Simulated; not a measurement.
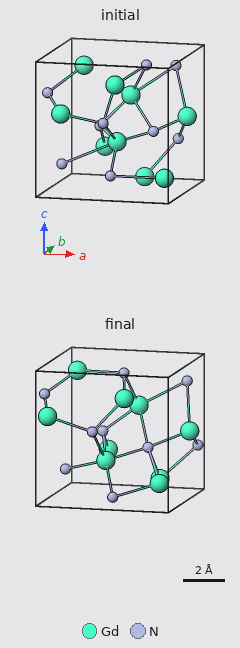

The structure of an amorphous cell of composition GdN (coarse preliminary run) before (top) and after (bottom) a relaxation, at one scale.

Style: ball-and-stick. Shown: the cell of the calculation, slightly off an axis.

The calculation used DFT PBEsol, scalar-relativistic, plane waves, PAW. Set-up: plane-wave cutoff 420 eV; k-point mesh 1 × 1 × 1; occupations gaussian; smearing width 0.1 eV; collinear spin; atoms relaxed in a fixed cell; force threshold 0.3 eV/Å; at most 10 steps.

**Summarise the run.**

The relaxation stopped without meeting its thresholds, so the last structure isn't shown to be converged. It used up its limit of 10 steps. Over 9 geometry steps the energy falls by 1544 meV per atom. The largest force component goes from 6.5 to 0.61 eV/Å. The atom that moves furthest is an N atom (1.25 Å roughly along [−3 1 0]). By element the largest moves are N 1.25 Å, Gd 1.01 Å. The lattice vectors keep their values. Some distances before and after: Gd–N 3.670 → 2.406 Å, Gd–Gd 2.892 → 4.015 Å, Gd–Gd 3.206 → 4.275 Å, Gd–Gd 4.409 → 3.408 Å. New bonds form, among them: Gd–N (3.17 → 2.28 Å), Gd–N (3.25 → 2.44 Å), Gd–N (3.26 → 2.28 Å), Gd–N (3.41 → 2.54 Å). Bonds break, among them: Gd–N (2.76 → 3.60 Å). Among the angles between lasting bonds that change: N–Gd–N 172.6° → 101.3°, N–Gd–N 112.4° → 172.1°, N–Gd–N 110.4° → 159.7°. The run took 23 s on 8 threads of Arm Neoverse V1, with other jobs on the host, peak memory 0.64 GiB.

Limits of the set-up: the periodic images lie only 6.8 Å apart, so the values are limited by the cell's size.
